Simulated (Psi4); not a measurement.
# CH4Si: property calculation

System: CH4Si, multiplicity 3, SMILES [CH][SiH3].
Method: HF/aug-pcseg-1, ROHF (Psi4 1.11).

The run did not end well. The geometry comes from this level: GFN2-xTB.

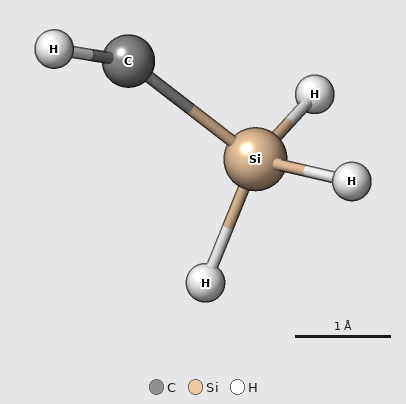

**Figure 1.** The input geometry (ball-and-stick view, seen at a tilt).

**The input (calc.py)**
```python
import psi4

psi4.set_memory('1600 MB')
psi4.set_num_threads(1)
psi4.set_output_file('run.log', False)

m = psi4.geometry("""
0 3
C      1.26103314    -1.61036791     1.38819281
Si    -0.48925009     0.76401627    -0.33748619
H      2.15030046    -3.42699943     1.38135200
H     -2.91796390    -0.27060878    -1.21815525
H      0.96650043     1.62699750    -2.54644375
H     -0.97060113     2.91696235     1.33257817
units au
""")

options = {'basis': 'aug-pcseg-1', 'reference': 'rohf', 'scf_type': 'df', 'diis': False, 'scf_initial_accelerator': 'none', 'df_basis_scf': 'def2-universal-jkfit', 'maxiter': 100}
psi4.set_options(options)

e, wfn = psi4.energy('hf', return_wfn=True)
psi4.oeprop(wfn, 'QUADRUPOLE', 'DIPOLE')
print('E =', round(e, 9))
```

Machine: 1 thread of Intel Xeon (Granite Rapids), 12 GiB of memory available, shared host.

Launch command:
```bash
python calc.py
```

**Log**
```
h
    h
    h

    -----------------------------------------------------------------------

    Memory:     1.5 GiB
    Threads:    1
                ecpint, einsums, f̶o̶r̶t̶e̶, gauxc, gcp, g̶d̶m̶a̶, geometric, g̶p̶u̶_̶d̶f̶c̶c̶,
                i̶n̶t̶e̶g̶r̶a̶t̶o̶r̶x̶x̶, i̶p̶i̶, libefp, m̶d̶i̶, m̶p̶2̶d̶, m̶r̶c̶c̶, ooo,
                o̶p̶e̶n̶f̶e̶r̶m̶i̶o̶n̶p̶s̶i̶4̶, pcmsolver, p̶s̶i̶4̶f̶o̶c̶k̶c̶i̶, p̶s̶i̶x̶a̶s̶,
                p̶y̶e̶i̶n̶s̶u̶m̶s̶, r̶e̶s̶p̶, s̶i̶m̶i̶n̶t̶, s̶n̶s̶m̶p̶2̶,
                v̶2̶r̶d̶m̶_̶c̶a̶s̶s̶c̶f̶

   => Loading Basis Set <=

    Name: AUG-PCSEG-1
    Role: ORBITAL
    Keyword: BASIS

         ---------------------------------------------------------
                                   SCF
                             ROHF Reference
                        1 Threads,   1525 MiB Core
         ---------------------------------------------------------

  ==> Geometry <==

    Molecular point group: c1
    Full point group: C1

    Geometry (in Bohr), charge = 0, multiplicity = 3:

       Center              X                  Y                   Z               Mass
    ------------   -----------------  -----------------  -----------------  -----------------
         C            1.245879595168    -1.676341631871     1.248273583635    12.000000000000
         SI          -0.504403634832     0.698042548129    -0.477405416365    27.976926534650
         H            2.135146915168    -3.492973151871     1.241432773635     1.007825032230
         H           -2.933117444832    -0.336582501871    -1.358074476365     1.007825032230
         H            0.951346885168     1.561023778129    -2.686362976365     1.007825032230
         H           -0.985754674832     2.850988628129     1.192658943635     1.007825032230

  Running in c1 symmetry.

  Rotational constants: A =      2.78845  B =      0.43870  C =      0.43560 [cm^-1]
  Rotational constants: A =  83595.52253  B =  13151.77230  C =  13059.02306 [MHz]
  Nuclear repulsion =   49.989461623393908

  Charge       = 0
  Multiplicity = 3
  Electrons    = 24
  Nalpha       = 13
  Nbeta        = 11

  ==> Algorithm <==

  SCF Algorithm Type is DF.
  DIIS disabled.
  MOM disabled.
  Fractional occupation disabled.
  Guess Type is SAD.
  Energy threshold   = 1.00e-06
  Density threshold  = 1.00e-06
  Integral threshold = 1.00e-12

  ==> Primary Basis <==

  Basis Set: AUG-PCSEG-1
    Blend: AUG-PCSEG-1
    Number of shells: 40
    Number of basis functions: 86
    Number of Cartesian functions: 90
    Spherical Harmonics?: true
    Max angular momentum: 2

   => Loading Basis Set <=

    Name: DEF2-UNIVERSAL-JKFIT
    Role: JKFIT
    Keyword: DF_BASIS_SCF

  ==> Integral Setup <==

  DFHelper Memory: AOs need 0.017 GiB; user supplied 1.118 GiB.
  SCF_SUBTYPE=INCORE selected. In-core MEM_DF algorithm will be used.
  Using in-core AOs.

  ==> MemDFJK: Density-Fitted J/K Matrices <==

    J tasked:                   Yes
    K tasked:                   Yes
    wK tasked:                   No
    Memory [MiB]:              1144
    Algorithm:                 Core
    Schwarz Cutoff:           1E-12
    Mask sparsity (%):       0.0270
    Fitting Condition:        1E-10

   => Auxiliary Basis Set <=

  Basis Set: DEF2-UNIVERSAL-JKFIT
    Blend: DEF2-UNIVERSAL-JKFIT
    Number of shells: 87
    Number of basis functions: 275
    Number of Cartesian functions: 324
    Spherical Harmonics?: true
    Max angular momentum: 4

  Minimum eigenvalue in the overlap matrix is 1.9743698433E-04.
  Reciprocal condition number of the overlap matrix is 2.1720959277E-05.
    Using symmetric orthogonalization.

  ==> Pre-Iterations <==

  SCF Guess: Superposition of Atomic Densities via on-the-fly atomic UHF (no occupation information).

   -------------------------
    Irrep   Nso     Nmo
   -------------------------
     A         86      86
   -------------------------
    Total      86      86
   -------------------------

  ==> Iterations <==

                           Total Energy        Delta E     RMS |[F,P]|

   @DF-ROHF iter SAD:  -328.14021070323577   -3.28140e+02   0.00000e+00
   @DF-ROHF iter   1:  -328.90560109500836   -7.65390e-01   2.43320e-03
   @DF-ROHF iter   2:  -328.97665589453959   -7.10548e-02   1.34339e-03
   @DF-ROHF iter   3:  -328.99082329741407   -1.41674e-02   7.08767e-04
   @DF-ROHF iter   4:  -328.99359442819468   -2.77113e-03   4.23270e-04
   @DF-ROHF iter   5:  -328.99471117168810   -1.11674e-03   2.56526e-04
   @DF-ROHF iter   6:  -328.99501688708222   -3.05715e-04   1.77069e-04
   @DF-ROHF iter   7:  -328.99517654584872   -1.59659e-04   1.25324e-04
   @DF-ROHF iter   8:  -328.99521654343289   -3.99976e-05   1.05897e-04
   @DF-ROHF iter   9:  -328.99524283421067   -2.62908e-05   9.28821e-05
[... 81 lines of further cycles ...]
   @DF-ROHF iter  91:  -328.99233727977469   -6.03347e-05   4.00838e-04
   @DF-ROHF iter  92:  -328.99227261408817    6.46657e-05   4.06102e-04
   @DF-ROHF iter  93:  -328.99233295333875   -6.03393e-05   4.01098e-04
   @DF-ROHF iter  94:  -328.99226821669447    6.47366e-05   4.06371e-04
   @DF-ROHF iter  95:  -328.99232857805328   -6.03614e-05   4.01360e-04
   @DF-ROHF iter  96:  -328.99226375041087    6.48276e-05   4.06643e-04
   @DF-ROHF iter  97:  -328.99232415086067   -6.04004e-05   4.01626e-04
   @DF-ROHF iter  98:  -328.99225921466848    6.49362e-05   4.06921e-04
   @DF-ROHF iter  99:  -328.99231967052572   -6.04559e-05   4.01895e-04
   @DF-ROHF iter 100:  -328.99225461046240    6.50601e-05   4.07202e-04

PsiException: Could not converge SCF iterations in 100 iterations.

  Failed to converge.
```

**Outcome**

- outcome: not converged
- wall time: 1.9 s
- peak memory: 0.18 GiB

Settings chosen away from the usual ones: diis set to false; scf_initial_accelerator set to none; df_basis_scf set to def2-universal-jkfit. The run did not converge: “psi4.driver.p4util.exceptions.SCFConvergenceError: Could not converge SCF iterations in 100 iterations.” Its last values are not results.
